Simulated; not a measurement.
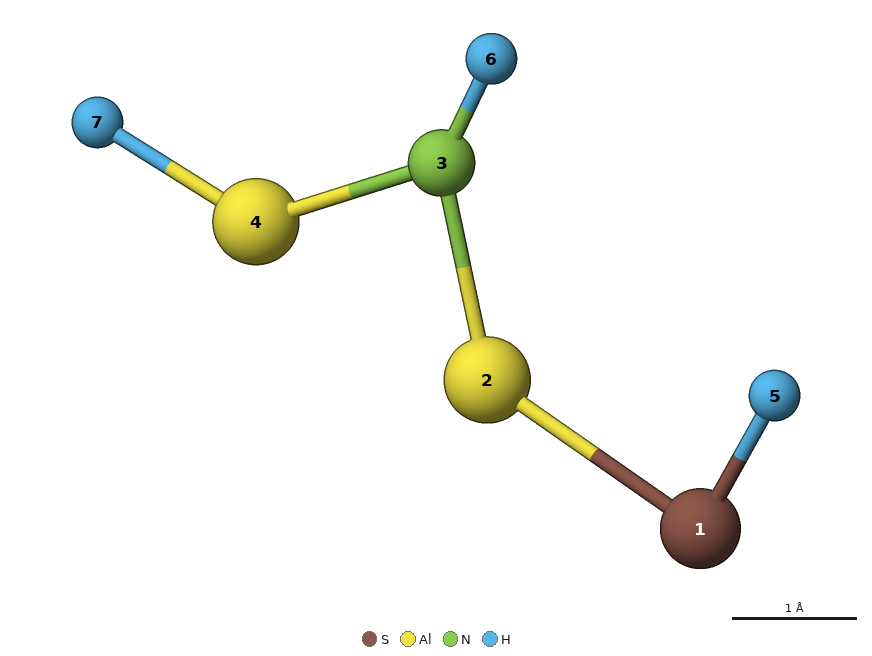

The atoms are numbered. The geometry was computed by an optimisation with PBE0-D4/def2-TZVP. No frequency run is at hand to confirm it as a minimum.

Estimate the angles Al2–S1–H5, S1–Al2–N3, Al2–N3–Al4, Al2–N3–H6, Al4–N3–H6, N3–Al4–H7.

| angle | degrees |
| --- | --- |
| Al2–S1–H5 | 91.6 |
| S1–Al2–N3 | 131.6 |
| Al2–N3–Al4 | 82.1 |
| Al2–N3–H6 | 140.3 |
| Al4–N3–H6 | 137.6 |
| N3–Al4–H7 | 133.5 |

The PBE0-D4/def2-TZVP relaxation behind this (7 atoms in its input) took 44 s of wall time on 2 threads of Arm Neoverse V1. The host was shared, so the time is rough. The program was a development build.
